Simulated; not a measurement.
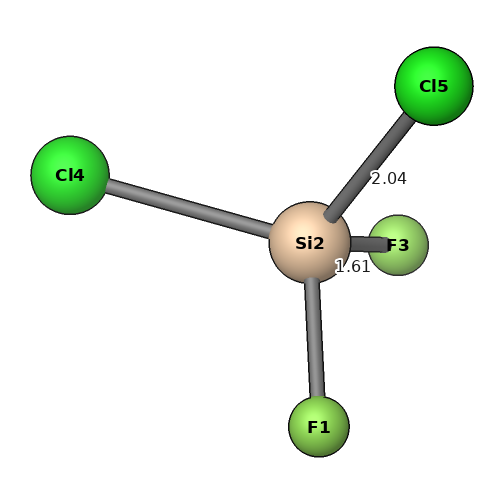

The numbers beside the sticks are distances in Å. Sticks don't show bond order. Computed geometry: PBE-D4/def2-SVP optimisation. No frequency run is at hand to confirm it as a minimum.

Assign a bond order to each marked bond.

Answer. Si2–F3 single; Si2–Cl5 single.

Give the structure as SMILES.

Answer. F[Si](F)(Cl)Cl

The calculation behind this (5 atoms in its input) needed 6.5 s on 2 threads of AMD EPYC 7R13. The host was shared, so the time is rough. The program was a development build.
